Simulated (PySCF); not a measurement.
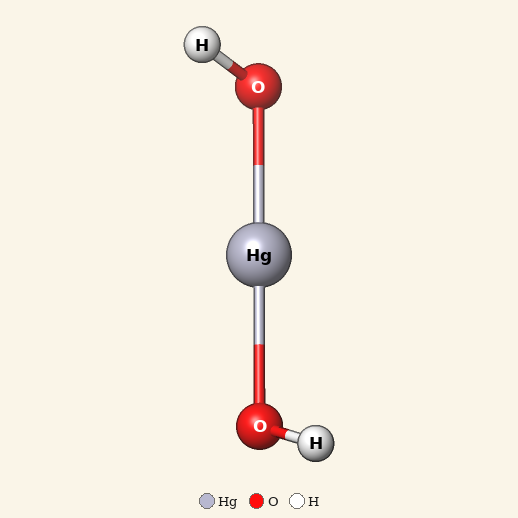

The picture shows a molecular structure as a ball-and-stick model.

What is the molecular formula?

H₂HgO₂, 5 atoms: 2 hydrogen, 1 mercury and 2 oxygen.

How many bonds of each kind are drawn?

2 Hg–O, 2 O–H. Sticks follow a distance rule.

The parts below concern this one geometry. Atoms keep their numbers from picture to picture. The geometry was computed by an optimisation with PBE0/def2-TZVP with core potentials.

**Geometry**

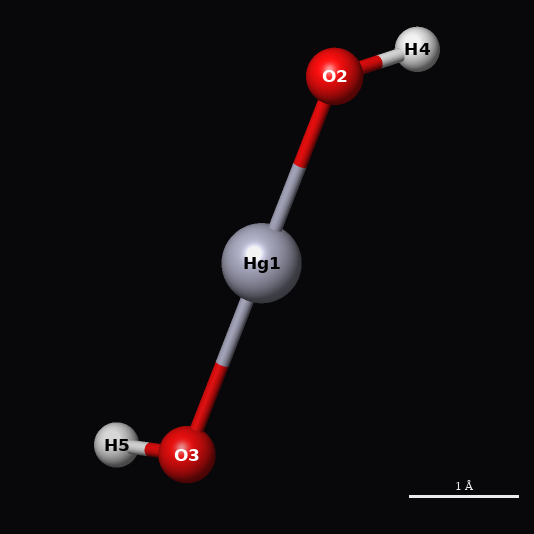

List the bonds and their lengths.

```
  bond  length (Å)
Hg1–O2       1.957
Hg1–O3       1.957
 O2–H4       0.962
 O3–H5       0.962
```

**Dipole moment**

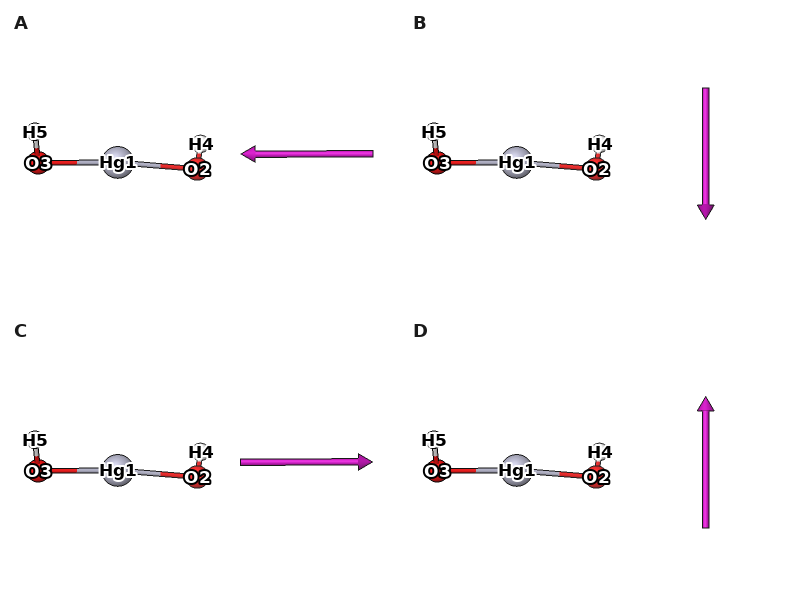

The same molecule four times, each with an arrow. Method: RKS-based PBE0, Hg def2-TZVP with ECP60, O def2-TZVP, H def2-TZVP; scalar-relativistic core potentials; density fitting (PySCF 2.14.0).

Which arrow points along the dipole moment, from the negative to the positive end?

D. The dipole moment is 2.02 D; it points from the side of Hg1, O2, O3 to the side of H4, H5 (the outermost atoms at the two ends).

**Thermal motion**

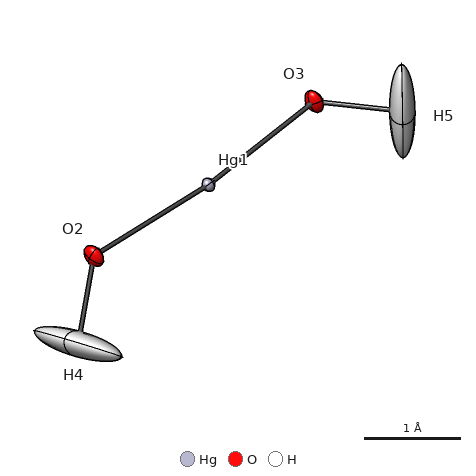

Displacement ellipsoids at the 50 % level, from the internal vibrations of the free molecule (harmonic, no overall translation or rotation; no half-axis is drawn under 0.075 Å). Vibrations computed with RKS-based PBE0, Hg def2-TZVP with ECP60, O def2-TZVP, H def2-TZVP; scalar-relativistic core potentials; density fitting (PySCF 2.14.0). Temperature: 298 K.

Which atom has the largest mean-square displacement?

H4, H5, with U_eq = 0.0589 Å².

Does H5 move more along its bond or across it?

Across it: the root-mean-square amplitude is 0.096 Å along the bond and up to 0.379 Å across, since bending and torsion are softer than stretching.

List U_eq and the three principal root-mean-square amplitudes for each kind of atom.

```
  atom  U_eq (Å²)   rms amplitudes (Å)
   Hg1    0.00011  0.004, 0.012, 0.013
O2, O3     0.0045  0.042, 0.072, 0.082
H4, H5     0.0589  0.087, 0.160, 0.379
```

**Charges**

The questions are on Mulliken charges. Method: RKS-based PBE0, Hg def2-TZVP with ECP60, O def2-TZVP, H def2-TZVP; scalar-relativistic core potentials; density fitting (PySCF 2.14.0).

List the Mulliken charges.

```csv
atom,value (e)
Hg1,0.76
O2,−0.70
O3,−0.70
H4,0.32
H5,0.32
```

Mulliken values depend strongly on the basis set and can even reverse the polarity of a bond.

Cost: the PySCF run behind this (5 atoms in its input) took 57 s (wall time) on 4 threads (processor not recorded).
